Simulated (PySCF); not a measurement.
NMR shielding calculation, with input and output: C$_{2}$H$_{2}$FN$_{3}$

The run: NMR shielding calculation of C$_{2}$H$_{2}$FN$_{3}$. Method and program: GIAO HCTH407/pcSseg-1 NMR shielding, non-relativistic, gas phase (PySCF 2.14.0).

Some settings of this run were made unusual or wrong on purpose. The geometry comes from this level: GFN2-xTB. Figures and captions count atoms from 1; the log counts them from 0 in places.

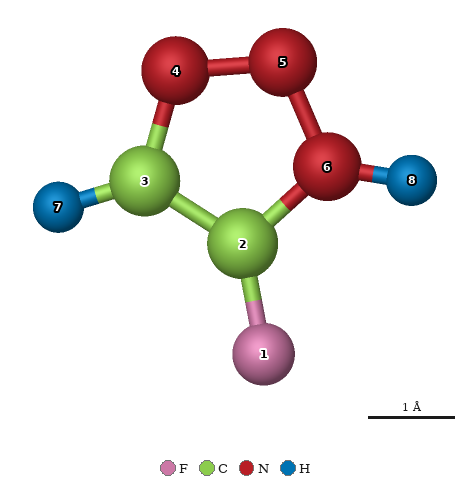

*The structure (ball-and-stick view, seen on its broad side; atoms are numbered from 1 in the order of the input).*

Bond lengths as drawn: C–C 1.37 Å, C–F 1.32 Å, C–H 1.07 Å, C–N 1.35 Å, H–N 1.01 Å and N–N 1.27 to 1.33 Å.

## Outcome

- outcome: converged
- total energy: −341.316440 hartree
- HOMO: −6.33 eV
- LUMO: −1.23 eV
- dipole moment: 3.18 D
- isotropic shielding, F: 325.0 ppm
- isotropic shielding, C: 22.6 to 74.8 ppm
- isotropic shielding, N: −102.6 to 37.2 ppm
- isotropic shielding, H: 21.2 to 24.5 ppm
- hardware: 1 CPU thread, shared host
- wall time: 4.9 s
- peak memory: 0.45 GiB

## Diagnosis

Some settings of this run were drawn to be unusual or wrong; see grid = 0. It converged; results that depend on the unusual settings are not reference values.

## Input file
```
{"job": {"kind": "nmr", "xc": "HCTH407", "basis": "pcSseg-1", "pop": false, "grid": 0, "scf": {"max_cycle": 61}}, "charge": 0, "multiplicity": 1}
F     -0.045589     2.032716     0.029947
C      0.038323     0.711856     0.002990
C      1.092104    -0.159694    -0.117048
N      0.569923    -1.402690    -0.081162
N     -0.693163    -1.346010     0.049307
N     -1.064042    -0.065712     0.105027
H      2.138979     0.024564    -0.221632
H     -2.027478     0.214383     0.208006
```

The first line tells a small driver script what to run in PySCF; the rest is the geometry in Å.

Launch command:
```bash
OMP_NUM_THREADS=1 python <driver script> task.json out
```

## What the program printed
```
final grid: 7688 points
cycle   1  E = -341.2449864906  dE =  1.187e+00  |g| = 5.972e-01  |ddm| = 2.834e+00
cycle   2  E = -340.9875941715  dE =  2.574e-01  |g| = 1.242e+00  |ddm| = 1.584e+00
cycle   3  E = -341.3022664647  dE = -3.147e-01  |g| = 2.584e-01  |ddm| = 1.179e+00
cycle   4  E = -341.3145806089  dE = -1.231e-02  |g| = 9.652e-02  |ddm| = 2.425e-01
cycle   5  E = -341.3162762673  dE = -1.696e-03  |g| = 2.688e-02  |ddm| = 8.387e-02
cycle   6  E = -341.3163845155  dE = -1.082e-04  |g| = 1.564e-02  |ddm| = 2.996e-02
cycle   7  E = -341.3164351456  dE = -5.063e-05  |g| = 4.507e-03  |ddm| = 1.503e-02
cycle   8  E = -341.3164397010  dE = -4.555e-06  |g| = 4.720e-04  |ddm| = 3.808e-03
cycle   9  E = -341.3164397338  dE = -3.285e-08  |g| = 2.704e-04  |ddm| = 5.342e-04
cycle  10  E = -341.3164397492  dE = -1.540e-08  |g| = 2.535e-05  |ddm| = 1.925e-04
cycle  11  E = -341.3164397493  dE = -1.220e-10  |g| = 6.849e-06  |ddm| = 2.798e-05
converged SCF energy = -341.3164397493

GIAO shielding tensors (ppm)
atom      isotropic    diamagn.    paramagn.     s11        s22        s33       span
  0 F      325.006     472.046    -147.040    235.716    284.031    455.271    219.555
  1 C       22.633     250.322    -227.689    -21.083     27.915     61.067     82.150
  2 C       74.803     252.905    -178.102     15.993     68.127    140.288    124.294
  3 N     -102.603     323.589    -426.192   -341.149   -155.851    189.192    530.340
  4 N      -91.955     317.136    -409.091   -330.414    -71.243    125.791    456.205
  5 N       37.236     326.273    -289.037    -95.080     87.515    119.273    214.353
  6 H       24.536      30.014      -5.478     22.849     24.116     26.644      3.796
  7 H       21.165      31.809     -10.644     18.944     21.612     22.938      3.994
```

Hardware: one thread of Arm Neoverse V1. The machine was shared with other jobs.
